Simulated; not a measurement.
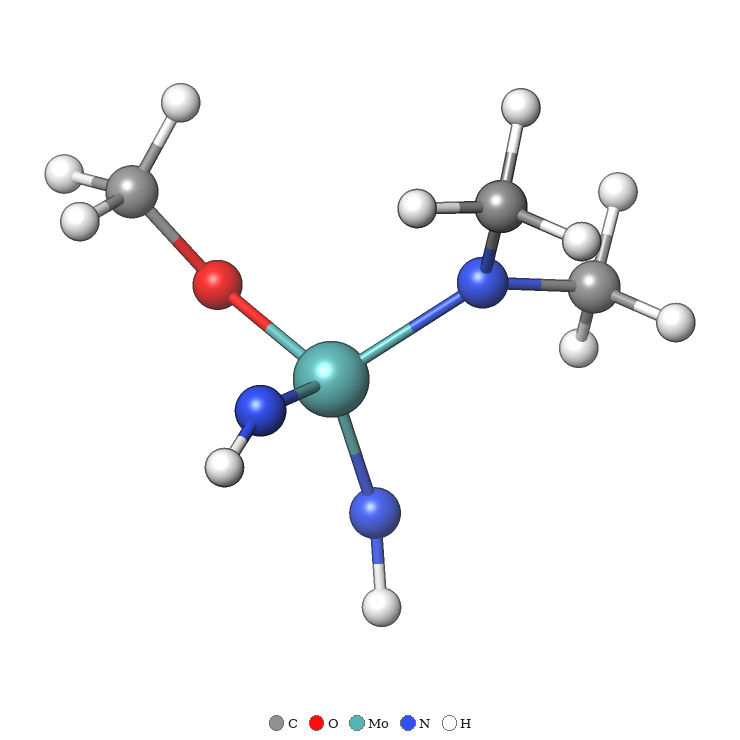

The picture shows the input geometry.

The calculation was set up as follows.

```yaml
crystal:
  periodic: [false, false, false]
  atoms:
    - {symbol: C, position_ang: [-1.799264, -1.407656, -1.860625]}
    - {symbol: O, position_ang: [-0.421771, -1.228449, -1.677919]}
    - {symbol: Mo, position_ang: [0.503345, -0.942567, -0.052257]}
    - {symbol: N, position_ang: [-0.261616, -1.865694, 1.204190]}
    - {symbol: N, position_ang: [2.175408, -1.332154, -0.310686]}
    - {symbol: N, position_ang: [0.403522, 0.916152, 0.473386]}
    - {symbol: C, position_ang: [-0.592431, 1.448882, 1.374163]}
    - {symbol: C, position_ang: [1.385705, 1.903451, 0.087615]}
    - {symbol: H, position_ang: [-2.337979, -0.456502, -1.769707]}
    - {symbol: H, position_ang: [-1.974401, -1.804152, -2.865746]}
    - {symbol: H, position_ang: [-2.213098, -2.110308, -1.127932]}
    - {symbol: H, position_ang: [-0.300312, -2.586711, 1.910844]}
    - {symbol: H, position_ang: [3.023229, -1.853456, -0.139954]}
    - {symbol: H, position_ang: [-0.118878, 1.865949, 2.274231]}
    - {symbol: H, position_ang: [-1.291312, 0.672300, 1.680844]}
    - {symbol: H, position_ang: [-1.160345, 2.256893, 0.894054]}
    - {symbol: H, position_ang: [0.911804, 2.730332, -0.457751]}
    - {symbol: H, position_ang: [1.879592, 2.327446, 0.973268]}
    - {symbol: H, position_ang: [2.146900, 1.462043, -0.553621]}
basis:
  gaussian: {orbitals: def2-SVP}
hamiltonian: {xc: {name: BLYP}}
md: {timestep: 2 fs, n_steps: 30, ensemble: nvt_langevin, temperature: 1000, initial_velocities: maxwell_boltzmann, friction: 0.01, seed: 940}
```

It was started with:

```sh
dft run in.yaml --threads 4 --pin off --events-out ev --progress --plain --max-ram 41984MiB --backend cuda --devices 0, --max-vram 37GiB
```

Output (its end):

```
mean field -11652.04376293 eV, -428.2047102486 hartree, gradient 2.9e-5 eV, S^2 0.000000; 1 other end points of the search recorded, 0 dependent functions left out
the calculation of the forces begins
reference -11652.04425081 eV, -428.2047281781 hartree; 36, 36 occupied and 148, 148 virtual orbitals, 2074 factors
md step    30: t =    60.00 fs  T =   663.5 K  F+E_penalty+E_count = -11652.04376293 eV  E_kin = 1.629638 eV  (42 SCF iters)
Total energy: -11652.04425081 eV, -428.2047281781 hartree
Atom 0 at    -1.699419    -1.655914    -1.653696 Å, force    -2.738346    -0.663523    -0.435169 eV/Å
Atom 1 at    -0.363963    -1.392566    -1.527861 Å, force     0.618311     0.315318    -0.599814 eV/Å
Atom 2 at     0.566921    -0.997569     0.050498 Å, force     0.111848    -1.089798     1.832246 eV/Å
Atom 3 at    -0.262845    -2.125160     1.243276 Å, force     0.757943     2.227643    -1.528979 eV/Å
Atom 4 at     2.241830    -1.441572    -0.401971 Å, force    -1.728629     1.014011     0.716088 eV/Å
Atom 5 at     0.055363     0.919947     0.491417 Å, force     0.868873     2.155335     1.182158 eV/Å
Atom 6 at    -0.952806     1.476391     1.470495 Å, force    -1.223053     0.351174     0.576682 eV/Å
Atom 7 at     0.813025     2.183755    -0.064445 Å, force    -4.276644    -0.104363    -2.906536 eV/Å
Atom 8 at    -2.401827    -0.782635    -1.410059 Å, force     0.742930    -0.309780    -0.320491 eV/Å
Atom 9 at    -1.932577    -1.989275    -2.726159 Å, force     0.149203     0.253630     0.857401 eV/Å
Atom 10 at    -2.076397    -2.462686    -0.933917 Å, force     0.510972     0.309911    -0.520009 eV/Å
Atom 11 at    -0.157339    -3.020401     1.697610 Å, force     0.222803    -0.840563     0.450757 eV/Å
Atom 12 at     3.029346    -1.779111    -0.931623 Å, force     0.739273    -0.323130    -0.233832 eV/Å
Atom 13 at    -0.554021     2.415922     1.964317 Å, force     0.049816    -0.719345    -0.169571 eV/Å
Atom 14 at    -1.235836     0.775529     2.317277 Å, force     0.353403     0.158246    -0.833023 eV/Å
Atom 15 at    -1.996071     1.889016     1.065246 Å, force     1.656014    -0.985599    -0.094143 eV/Å
Atom 16 at     0.021109     2.311324    -1.134699 Å, force     2.578192     0.340185     2.386557 eV/Å
Atom 17 at     0.638626     3.209455     0.502969 Å, force     0.567719    -2.060404    -0.536571 eV/Å
Atom 18 at     1.838279     1.989400    -0.419993 Å, force     0.039374    -0.028948     0.176249 eV/Å
Dipole moment:    -0.065618     0.269694     0.033433 e Å
```

The calculation finished and met its thresholds.

Run time: the calculation behind this (19 atoms in its input) took 40 s of wall time on one NVIDIA H100 GPU, with 4 threads of AMD EPYC 7R13. The host and GPU were shared, and the program was a development build.
